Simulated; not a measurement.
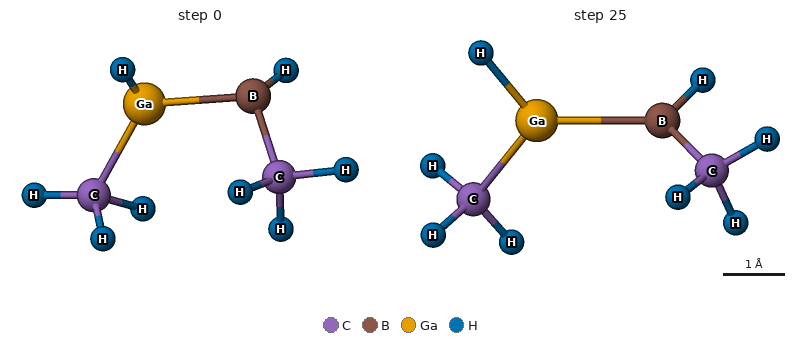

The structure of C2H8BGa (coarse preliminary run) before (left) and after (right) a relaxation, at one scale.

A ball-and-stick model, seen from a free direction.

The start comes from a force field.

The calculation used RKS PBE-D4/def2-SVP.

The input:
```yaml
crystal:
  periodic: [false, false, false]
  atoms:
    - {symbol: C, position_ang: [-1.112400, 1.269900, -0.278100]}
    - {symbol: B, position_ang: [-0.874300, 0.548900, 1.067700]}
    - {symbol: Ga, position_ang: [0.687700, -0.568800, 0.979000]}
    - {symbol: C, position_ang: [1.390800, -1.270200, -0.500000]}
    - {symbol: H, position_ang: [-1.306800, 0.569400, -1.122500]}
    - {symbol: H, position_ang: [-2.075500, 1.949000, -0.181300]}
    - {symbol: H, position_ang: [-0.272400, 1.970800, -0.532600]}
    - {symbol: H, position_ang: [-1.626700, -0.189200, 1.496800]}
    - {symbol: H, position_ang: [1.181100, -0.045700, 1.536000]}
    - {symbol: H, position_ang: [1.446900, -0.479100, -1.230500]}
    - {symbol: H, position_ang: [0.407600, -1.882000, -0.721700]}
    - {symbol: H, position_ang: [2.231000, -1.928200, -0.478700]}
basis:
  gaussian: {orbitals: def2-SVP}
hamiltonian: {xc: pbe, dispersion: d4}
relax: {f_tol: 0.03, max_steps: 200}
```

Launched with:
```bash
dft run in.yaml --threads 4 --pin off --events-out ev --progress --plain --max-ram 10444MiB
```

Question: Summarise the run.

Answer: The energy falls by 296.3 kcal/mol in 23 accepted moves (25 points after the start). The largest force component goes from 31 to 0.018 eV/Å. The line search rejected the trial steps at points 12, 13 of the run, counted from 0. The forces were under the threshold at step 14 (counted from 0), but the run went on from there. The largest move after the best rigid fit is that of H10, 1.23 Å. By element the largest moves are H 1.23 Å, C 0.60 Å, B 0.45 Å, Ga 0.42 Å. Among the contacts that change: Ga3–H9 0.910 → 1.599 Å, Ga3–C4 1.782 → 1.994 Å, B2–Ga3 1.923 → 2.080 Å, B2–H8 1.138 → 1.227 Å. Among the angles between lasting bonds that change: B2–Ga3–H9 94.5° → 121.0°, Ga3–C4–H11 91.8° → 114.0°, Ga3–B2–H8 100.2° → 117.2°.

Timing: the run behind this (12 atoms in its input) took 26 s on 4 threads of Arm Neoverse V2. The host was shared with other jobs. The program was a development build.
